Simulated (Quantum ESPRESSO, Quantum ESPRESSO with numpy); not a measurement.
# Carriers in Cd2SeS (invented, CuAu-ordered zincblende type), part 7 of 7

How do electrons and holes move in Cd2SeS (invented, CuAu-ordered zincblende type)? Find the band edges, their curvature and the transport coefficients against doping.

Quantum ESPRESSO 7.5; DFT PBE, scalar-relativistic, plane waves, GBRV ultrasoft pseudopotentials.

So far. Step 6 (Bands along a path): On this path the gap is direct, 0.68 eV, with the valence top at Γ and the conduction bottom at Γ. Step 7 (Curvature at the band edges): The refined gap is 0.684 eV, within a few meV of the value on the ground-state mesh.

## 8. Boltzmann transport at constant relaxation time (continued)

Rigid bands, constant relaxation time; rows that the mesh does not resolve are left out; y agrees with x. Transport, by row:

```csv
T (K),"doping (cm^-3, + holes)",mu - E_VBM (eV),S x (uV/K),S z (uV/K),sigma/tau x (1/(Ω m s)),sigma/tau z (1/(Ω m s)),kappa_e/tau x (W/(m K s)),kappa_e/tau z (W/(m K s)),S² sigma/tau x (W/(m K² s)),S² sigma/tau z (W/(m K² s)),"R_H, B along z (cm³/C)",Lorenz number (1e-8 V²/K²),conductivity mass (m_e),minority/majority carriers,mean S with tau ~ 1/DOS (uV/K)
300,-3.00e20,1.555,-12.5,-11.4,2.75e19,2.79e19,2.02e14,2.05e14,4.29e9,3.65e9,-0.0203,2.44,0.306,1.50e-27,0.3
300,-1.00e20,1.227,-21.5,-17.8,1.33e19,1.32e19,9.72e13,9.51e13,6.15e9,4.17e9,-0.0623,2.43,0.212,1.40e-21,-0.9
300,1.00e17,0.1653,784.3,776.7,3.20e15,2.84e15,2.01e10,1.90e10,1.97e9,1.71e9,40.9,2.14,0.916,1.30e-8,707.9
300,1.00e18,0.1057,586.1,578.5,3.20e16,2.84e16,2.01e11,1.90e11,1.10e10,9.49e9,4.08,2.14,0.916,1.30e-10,509.7
300,3.00e18,0.077,491.8,484.4,9.59e16,8.50e16,6.05e11,5.70e11,2.32e10,1.99e10,1.36,2.14,0.917,1.40e-11,415.6
300,1.00e19,0.0449,389.3,382.7,3.20e17,2.82e17,2.02e12,1.90e12,4.85e10,4.13e10,0.406,2.15,0.917,1.20e-12,313.9
300,3.00e19,0.0138,298.3,293.5,9.60e17,8.38e17,6.08e12,5.66e12,8.54e10,7.21e10,0.134,2.16,0.92,1.20e-13,225.1
300,1.00e20,-0.026,205.6,205.4,3.20e18,2.74e18,2.04e13,1.85e13,1.35e11,1.16e11,0.0404,2.16,0.925,8.00e-15,141.1
300,3.00e20,-0.0753,132.7,137,9.59e18,8.22e18,6.15e13,5.41e13,1.69e11,1.54e11,0.0146,2.15,0.926,3.90e-16,87.6
300,1.00e21,-0.1646,69.9,70.9,3.14e19,2.82e19,2.14e14,1.87e14,1.53e11,1.42e11,0.00506,2.25,0.929,3.70e-18,44.5
600,-3.00e20,1.548,-27,-28.5,2.74e19,2.78e19,3.98e14,4.05e14,1.99e10,2.26e10,-0.0204,2.43,0.307,6.60e-14,0.9
600,-1.00e20,1.219,-40.5,-41.1,1.31e19,1.30e19,1.88e14,1.86e14,2.16e10,2.18e10,-0.0628,2.39,0.216,1.20e-10,-3.4
600,-3.00e19,0.9731,-70.1,-69.3,5.44e18,5.38e18,7.37e13,7.32e13,2.68e10,2.58e10,-0.212,2.26,0.156,4.50e-8,-13.4
600,-1.00e19,0.8278,-118.7,-117.2,2.19e18,2.19e18,2.74e13,2.73e13,3.08e10,3.01e10,-0.639,2.09,0.129,2.20e-6,-59.1
600,-3.00e18,0.7231,-197,-195.7,7.27e17,7.34e17,8.43e12,8.42e12,2.82e10,2.81e10,-2.13,1.93,0.116,5.60e-5,-136.4
600,-1.00e18,0.6523,-282.6,-281.4,2.52e17,2.54e17,2.84e12,2.83e12,2.01e10,2.01e10,-6.37,1.87,0.112,6.60e-4,-219.9
600,-1.00e17,0.5301,-458.1,-458.8,2.76e16,2.79e16,6.37e11,5.94e11,5.80e9,5.88e9,-58.5,3.74,-,0.066,-407.2
600,1.00e17,0.3894,325.8,271.7,5.22e15,4.81e15,1.86e12,1.77e12,5.54e8,3.55e8,-92.4,60,-,0.067,-618.2
600,1.00e18,0.2738,680.9,679.4,3.18e16,2.78e16,6.72e11,6.21e11,1.48e10,1.28e10,4.09,3.58,0.925,7.60e-4,40.2
600,3.00e18,0.2169,595.1,595,9.49e16,8.28e16,1.22e12,1.06e12,3.36e10,2.93e10,1.47,2.15,0.93,8.50e-5,429.7
600,1.00e19,0.1541,492.6,492.8,3.16e17,2.76e17,3.78e12,3.24e12,7.67e10,6.70e10,0.446,1.98,0.931,7.60e-6,415.3
600,3.00e19,0.0957,399,399.3,9.48e17,8.27e17,1.13e13,9.62e12,1.51e11,1.32e11,0.149,1.97,0.932,8.20e-7,330.7
600,1.00e20,0.0282,298.4,299.1,3.16e18,2.75e18,3.77e13,3.19e13,2.81e11,2.46e11,0.0453,1.97,0.933,6.60e-8,234.5
600,3.00e20,-0.0427,211.5,212.1,9.42e18,8.25e18,1.14e14,9.50e13,4.22e11,3.71e11,0.0155,1.99,0.936,5.60e-9,155.6
600,1.00e21,-0.1488,128.5,125.3,3.09e19,2.72e19,3.95e14,3.21e14,5.09e11,4.27e11,0.00482,2.08,0.95,2.20e-10,83.8
900,-1.00e20,1.204,-61.1,-62.2,1.28e19,1.27e19,2.68e14,2.68e14,4.79e10,4.91e10,-0.0638,2.33,0.22,7.40e-7,-7.3
900,-3.00e19,0.9518,-103.4,-102.7,5.17e18,5.12e18,1.00e14,1.00e14,5.53e10,5.39e10,-0.216,2.16,0.164,6.40e-5,-32.7
900,-1.00e19,0.7955,-164.7,-163.3,2.02e18,2.02e18,3.70e13,3.68e13,5.49e10,5.38e10,-0.649,2.03,0.14,0.0014,-92.6
900,-3.00e18,0.6724,-247,-246,6.72e17,6.73e17,1.44e13,1.39e13,4.10e10,4.08e10,-2.11,2.35,0.129,0.023,-179.1
900,-1.00e18,0.5903,-299.3,-301.6,2.75e17,2.75e17,1.27e13,1.15e13,2.46e10,2.50e10,-5.16,4.97,-,0.17,-257.5
900,-1.00e17,0.5271,-269.4,-284.1,1.40e17,1.38e17,1.90e13,1.67e13,1.01e10,1.12e10,-9.35,14.6,-,0.82,-324
900,1.00e17,0.5115,-235.5,-255.9,1.21e17,1.19e17,2.14e13,1.88e13,6.69e9,7.78e9,-10.3,19,-,0.82,-340.7
900,1.00e18,0.4512,52.8,7.3,8.59e16,8.11e16,2.91e13,2.65e13,2.40e8,4370000,-8.97,37.2,-,0.18,-403
900,3.00e18,0.3788,450,419.2,1.14e17,1.02e17,2.29e13,2.18e13,2.32e10,1.79e10,-1.16,22.7,0.789,0.028,-443.4
900,1.00e19,0.287,528.7,519.9,3.15e17,2.73e17,1.30e13,1.17e13,8.81e10,7.38e10,0.345,4.64,0.938,0.0026,-199.1
900,3.00e19,0.2009,454.8,449,9.27e17,8.01e17,1.86e13,1.47e13,1.92e11,1.62e11,0.146,2.17,0.956,2.90e-4,217.9
900,1.00e20,0.1036,354.9,349.3,3.08e18,2.66e18,5.41e13,4.12e13,3.88e11,3.24e11,0.0451,1.88,0.959,2.50e-5,271.6
900,3.00e20,0.0077,264.6,258.1,9.19e18,7.93e18,1.61e14,1.21e14,6.43e11,5.28e11,0.0151,1.87,0.964,2.40e-6,200.5
900,1.00e21,-0.1203,173.4,163.4,3.01e19,2.57e19,5.41e14,3.99e14,9.04e11,6.87e11,0.00448,1.92,0.984,1.40e-7,116.7
```

Mean of the diagonal. Table of Seebeck coefficient by p-type doping:

```csv
p-type doping (cm^-3),300 K (μV/K),600 K (μV/K),900 K (μV/K)
1.0e17,782,308,-242
1.0e18,584,680,37.7
3.0e18,489,595,440
1.0e19,387,493,526
3.0e19,297,399,453
1.0e20,206,299,353
3.0e20,134,212,262
1.0e21,70.2,127,170
```

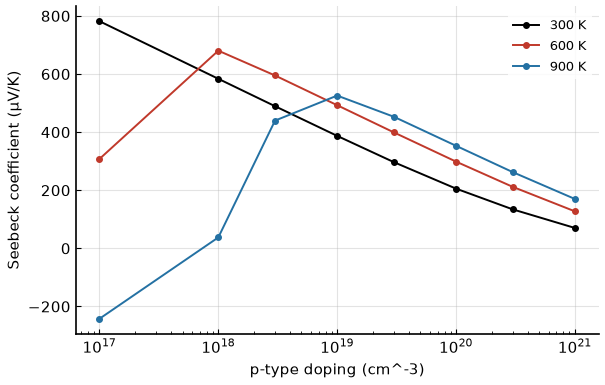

Seebeck coefficient against p-type doping.

The density of states has structure finer than the step of the table below, so its rows give means over 0.25 eV, whole bins alone (the curve runs from -1.5 to 2.18 eV). Peaks (eV: height): -1.440: 5.11, -0.780: 4.03, -0.480: 3.94.

Density of states against energy, zero at the valence-band maximum; means over each step:

```csv
energy (eV),density of states (states/eV/cell)
-1.25,4.87
-1.00,3.94
-0.75,3.44
-0.50,3.22
-0.25,1.50
0.00,0.265
0.25,0
0.50,0
0.75,0.00570
1.00,0.0226
1.25,0.0479
1.50,0.0853
1.75,0.135
2.00,0.207
```

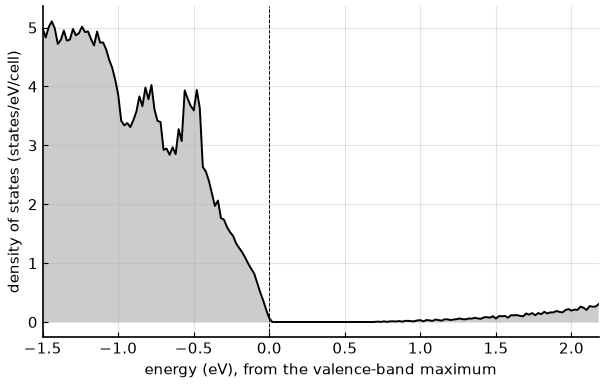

Density of states, plotted against energy.

The hot, lightly doped rows show conduction by both carriers. Its onset is set by the gap, which a semilocal level does not get right.

Settings: bands on 14×14×10 points, 1381 star functions (5 a point), sums on 81×81×55; no shift of the gap.

The thermal density-of-states mass of electrons, 0.090 mₑ, differs from 0.078 mₑ from the curvature and the valley count: the sum on the mesh is rough for so light a band.

## 9. Summary of results

| Property | Result |
| --- | --- |
| gap | 0.684 eV, direct |
| valence-band maximum | Γ |
| conduction-band minimum | Γ |
| electron masses (mₑ) | 0.0774, 0.0774, 0.0802 |
| hole masses along [100], from the top branch down (mₑ) | 3.64, 0.0741, 0.769 |
| hole masses along [001], from the top branch down (mₑ) | 0.796, 0.796, 0.0836 |
| Seebeck coefficient at 300 K, p-type 1e19 cm⁻³ (x, y, z) | 389, 389, 383 µV/K |

What this shows: Cd2SeS (invented, CuAu-ordered zincblende type) has a direct gap of 0.68 eV at this level, from Γ to Γ, with conductivity masses of 0.078 mₑ (from the curvature) for electrons and 0.92 mₑ (thermal average) for holes. The conduction valley is nearly isotropic. It turns non-parabolic quickly (1.4 per eV), so the mass rises with filling. The valence top is 2-fold degenerate, so holes have several branches whose masses depend on direction. At 1e20 cm⁻³ and 300 K the power factor over τ is larger for holes, by a factor of 23; equal relaxation times are assumed, which favours heavy bands. At low doping and high temperature, carriers excited across this gap cut the Seebeck coefficient and raise the Lorenz number. In a two-band k·p picture mₑ/m* = 1 + E_P/E_g, which gives a Kane energy of 8 eV: the mass scales with the gap, so a level that opens the gap makes the electrons heavier. Between 1e17 and 1e18 cm⁻³ the Seebeck coefficient of holes falls by 198 µV/K, the (k/e) ln 10 = 198 µV/K a decade of a non-degenerate gas. At 300 K and 1e18 cm⁻³ the holes give a Lorenz number of 2.14e-8 V²/K², against 1.86e-8 for one parabolic band: non-parabolic or further bands raise it, and so does an edge that the interpolation resolves poorly, so the value is rough. Semilocal functionals usually give gaps that are too small, and light masses that are too light along with them. Spin–orbit coupling is left out, which can shift and split bands of the heavier elements. The structure was built on a prototype and is not known to exist; its stability against other structures was not tested.

Wall times in the study that this comes from, which may hold more runs than are used here (Quantum ESPRESSO's pw.x, PBE, Cd2SeS, 4 atoms, cutoff 40 Ry), all on 4 MPI ranks of Arm Neoverse N1, shared host:

| run | k-mesh | dense mesh | runs | wall time |
| --- | --- | --- | --- | --- |
| SCF | 4×4×4 | – | 1 | 16 s |
| cell relaxation | 6×6×4 | – | 1 | 3.8 min |
| SCF | 6×6×4 | – | 1 | 32 s |
| states at fixed density | 14×14×10 | 14×14×10 | 1 | 2.4 min |
| bands at fixed density | – | – | 2 | 49 to 98 s each |

Each time is that of one step. Some steps read the files of earlier runs, which need not all be listed here.

[Launcher and loader lines and one remark on files are left out of these logs.]

[Logs are printed without paths, hosts, clocks, repeated set-up lines and the standing remarks that a program may print on its own settings, such as how far it seeks lower states.]

[Hosts, paths, dates, database ids (printed as entryN), source tags and the programs' standing remarks are cut or masked in the printed files.]
